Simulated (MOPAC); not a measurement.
# PM7 (COSMO hexane) run of CH4OSe (SMILES OC[SeH])

What is the energy difference between two shapes of CH4OSe at PM7 (COSMO hexane)? 

The calculation is run with MOPAC 23.2.5.

9 further runs of the same task are left out: 3 that didn't finish, 6 set aside as unsound or not needed.

### Step 1. The structure to begin with

CH4OSe has 7 atoms, charge 0, and is taken as a singlet. As SMILES, `OC[SeH]`. Geometry: relaxed at PBE0-D4/def2-TZVP. This is one conformer, not always the lowest.

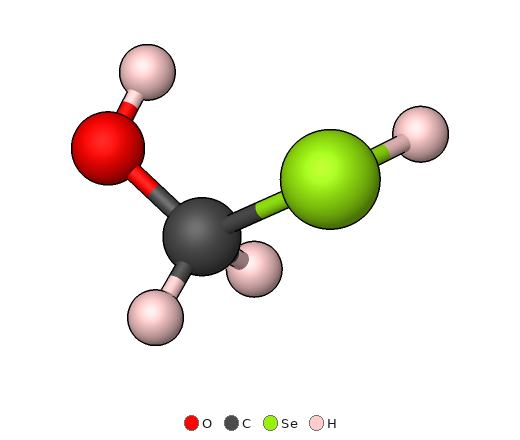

The structure, seen from a chosen angle (oxygen red, carbon dark grey, selenium green, hydrogen pink).

### Step 2. The charge distribution at PM7 (COSMO hexane)

Input file run.mop:

```
PM7 DENSITY BONDS 1SCF GEO-OK EPS=1.88 MULLIK AUX(PRECISION=6) T=10M THREADS=1
CH4OSe properties

O     0.000000  0    0.000000  0    0.000000  0   0   0   0
C     1.388917  1    0.000000  0    0.000000  0   1   0   0
Se    1.971657  1  115.050900  1    0.000000  0   2   1   0
H     0.961250  1  108.954200  1   57.735960  1   1   2   3
H     1.092932  1  113.391720  1  -65.138530  1   2   1   4
H     1.088642  1  109.090530  1  119.401700  1   2   5   1
H     1.468786  1   94.933380  1  148.345910  1   3   2   6
```

On the command line:

```console
$ mopac run.mop
```

run.out:

```text
MOPAC v23.2.5
PM7 CALCULATION RESULTS
[...]
           Empirical Formula: C H4 O Se  =     7 atoms
      MOLECULAR POINT GROUP   :   C1
[...]
     SCF FIELD WAS ACHIEVED
[...]
          FINAL HEAT OF FORMATION =        -49.65104 KCAL/MOL =    -207.73994 KJ/MOL
          VAN DER WAALS AREA      =         97.21 SQUARE ANGSTROMS
          DIELECTRIC ENERGY       =         -0.11387 EV
          COSMO AREA              =         97.21 SQUARE ANGSTROMS
          COSMO VOLUME            =         81.83 CUBIC ANGSTROMS
          IONIZATION POTENTIAL    =          8.451713 EV
          HOMO LUMO ENERGIES (EV) =         -8.452 -0.066
          NO. OF FILLED LEVELS    =         10
          MOLECULAR WEIGHT        =        111.0020         POINT GROUP:  C1
[...]
                             CARTESIAN COORDINATES
   1    O        0.000000000     0.000000000     0.000000000
   2    C        1.388917000     0.000000000     0.000000000
   3   Se        2.223762383     1.786187144     0.000000000
   4    H       -0.312225766     0.485313147    -0.768757298
   5    H        1.822827681    -0.544486570    -0.842470327
   6    H        1.711102755    -0.466516582     0.929354627
   7    H        2.367000063     1.858666726    -1.459986983
           Empirical Formula: C H4 O Se  =     7 atoms
      MOLECULAR POINT GROUP   :   C1
[...]
              NET ATOMIC CHARGES AND DIPOLE CONTRIBUTIONS
  ATOM NO.   TYPE          CHARGE      No. of ELECS.   s-Pop       p-Pop
    1          O          -0.509736        6.5097     1.83933     4.67041
    2          C          -0.177043        4.1770     1.09972     3.07733
    3         Se           0.016429        5.9836     1.94344     4.04013
    4          H           0.321484        0.6785     0.67852
    5          H           0.133240        0.8668     0.86676
    6          H           0.167278        0.8327     0.83272
    7          H           0.048347        0.9517     0.95165
 DIPOLE           X         Y         Z       TOTAL
 POINT-CHG.     1.603     0.599    -1.319     2.160
 HYBRID        -0.511    -0.490    -1.079     1.290
 SUM            1.093     0.109    -2.397     2.637
[...]
 * JOB ENDED NORMALLY *
[...]
```

Run time: 0.04 s. Hardware: 1 thread of Arm Neoverse N1, shared host.

Atomic charges (e):

```csv
atom,program's own,Mulliken
O1,-0.510,-0.545
C2,-0.177,-0.283
Se3,+0.016,-0.003
H4,+0.321,+0.349
H5,+0.133,+0.182
H6,+0.167,+0.222
H7,+0.048,+0.077
```

### Step 3. The distorted shape

Input file mol.mop:

```
DENSITY SINGLET EPS=1.88 GEO-OK 1SCF BONDS MULLIK PM7 AUX(PRECISION=6) T=10M THREADS=1
CH4OSe
OC[SeH]
O     0.000000  0    0.000000  0    0.000000  0   0   0   0
C     1.534782  1    0.000000  0    0.000000  0   1   0   0
Se    2.319732  1  107.708740  1    0.000000  0   2   1   0
H     0.737345  1  107.436740  1   60.078060  1   1   2   3
H     1.274866  1  119.594430  1  -44.882680  1   2   1   4
H     1.193067  1  115.649070  1  151.774490  1   2   5   1
H     1.476075  1   85.731900  1  152.056870  1   3   2   6
```

On the command line:

```console
$ mopac mol.mop
```

mol.out:

```text
MOPAC v23.2.5
PM7 CALCULATION RESULTS
[...]
           Empirical Formula: C H4 O Se  =     7 atoms
      MOLECULAR POINT GROUP   :   C1
[...]
     SCF FIELD WAS ACHIEVED
[...]
          FINAL HEAT OF FORMATION =         17.86023 KCAL/MOL =      74.72721 KJ/MOL
          VAN DER WAALS AREA      =        102.42 SQUARE ANGSTROMS
          DIELECTRIC ENERGY       =         -0.12825 EV
          COSMO AREA              =        102.42 SQUARE ANGSTROMS
          COSMO VOLUME            =         87.88 CUBIC ANGSTROMS
          IONIZATION POTENTIAL    =          8.465049 EV
          HOMO LUMO ENERGIES (EV) =         -8.465 -1.072
          NO. OF FILLED LEVELS    =         10
          MOLECULAR WEIGHT        =        111.0020         POINT GROUP:  C1
[...]
                             CARTESIAN COORDINATES
   1    O        0.000000000     0.000000000     0.000000000
   2    C        1.534782000     0.000000000     0.000000000
   3   Se        2.240394317     2.209811714     0.000000000
   4    H       -0.220947363     0.350901075    -0.609695291
   5    H        2.164383927    -0.286180261    -1.070974131
   6    H        2.103735968    -0.254668849     1.017272838
   7    H        2.123920008     2.131683900    -1.469396878
           Empirical Formula: C H4 O Se  =     7 atoms
      MOLECULAR POINT GROUP   :   C1
[...]
              NET ATOMIC CHARGES AND DIPOLE CONTRIBUTIONS
  ATOM NO.   TYPE          CHARGE      No. of ELECS.   s-Pop       p-Pop
    1          O          -0.548401        6.5484     1.75638     4.79202
    2          C          -0.063072        4.0631     1.20863     2.85444
    3         Se          -0.098796        6.0988     1.96047     4.13833
    4          H           0.305599        0.6944     0.69440
    5          H           0.177092        0.8229     0.82291
    6          H           0.188903        0.8111     0.81110
    7          H           0.038675        0.9613     0.96133
 DIPOLE           X         Y         Z       TOTAL
 POINT-CHG.     2.292    -0.612    -1.156     2.639
 HYBRID        -0.659    -0.062    -1.062     1.251
 SUM            1.633    -0.674    -2.218     2.835
[...]
 * JOB ENDED NORMALLY *
[...]
```

Run time: 0.04 s. Hardware: 1 thread of Arm Neoverse N1, shared host.

Atomic charges (e):

```csv
atom,program's own,Mulliken
O1,-0.548,-0.599
C2,-0.063,-0.136
Se3,-0.099,-0.122
H4,+0.306,+0.349
H5,+0.177,+0.212
H6,+0.189,+0.234
H7,+0.039,+0.063
```

### Step 4. Outcome

Level: PM7 (COSMO hexane).

```
                              quantity           value
            first shape: dipole moment          2.64 D
              first shape: HOMO energy        -8.45 eV
              first shape: LUMO energy        -0.07 eV
            first shape: HOMO–LUMO gap         8.39 eV
        first shape: heat of formation  -49.7 kcal/mol
        distorted shape: dipole moment          2.84 D
          distorted shape: HOMO energy        -8.46 eV
          distorted shape: LUMO energy        -1.07 eV
        distorted shape: HOMO–LUMO gap         7.39 eV
    distorted shape: heat of formation   17.9 kcal/mol
energy change with the atoms displaced        2.928 eV
```

**Reading.** With the atoms displaced the energy rises by 2.93 eV (282 kJ/mol). The first shape isn't relaxed at this level, so the change isn't measured from a minimum. Mulliken charges (first shape) run from -0.54 on O1 to +0.35 on H4. Mulliken charges (distorted shape) run from -0.60 on O1 to +0.35 on H4.
